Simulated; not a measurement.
# Stretching a chain: linear Cr chain

Runs of a linear Cr chain, by LDA; each point is a run of its own.

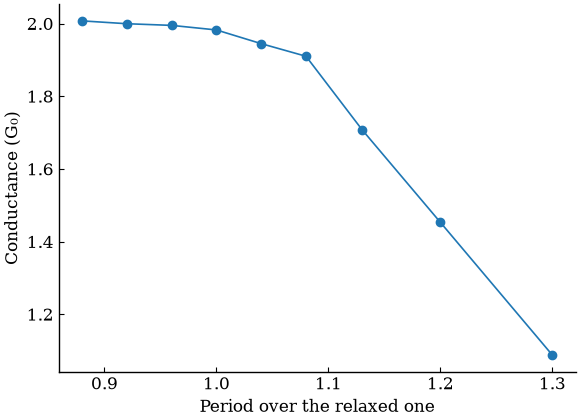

At the relaxed period the conductance is 1.98 G₀; squeezed to 0.88 of it the chain has 2.01 and drawn out to 1.30 it has 1.09. Single conductances are uncertain: the largest of the program's own error estimates, for resonances and band edges, reaches 19 %, and others add to it. The atoms stay evenly spaced along the axis here, where a real chain might bend, pair up or break. The values count the open channels of a perfect chain, without contacts. Thermal smearing or an odd number of channels over both spins keeps some of them from being whole numbers.

| Period over the relaxed one | Conductance (G₀) |
| --- | --- |
| 0.88 | 2.0 |
| 0.92 | 2.0 |
| 0.96 | 2.0 |
| 1 | 2.0 |
| 1.04 | 1.9 |
| 1.08 | 1.9 |
| 1.13 | 1.7 |
| 1.2 | 1.5 |
| 1.3 | 1.1 |

Unless a measurement is named, the values are calculated.

Measured cost of this study's runs, whether or not they are used above (SCF and transmission, LDA, spin-polarised, Cr, 1 atom, cutoff 420 eV), all on 4 threads of Arm Neoverse V1, shared host:

| k-mesh | wall time |
| --- | --- |
| 1×1×34 | 21 s |
| 1×1×33 | 28 s |
| 1×1×32 | 27 s |
| 1×1×30 | 21 s |
| 1×1×29 | 19 s |
| 1×1×28 | 15 s |
| 1×1×27 | 15 s |
| 1×1×25 | 14 s |
| 1×1×23 | 17 s |
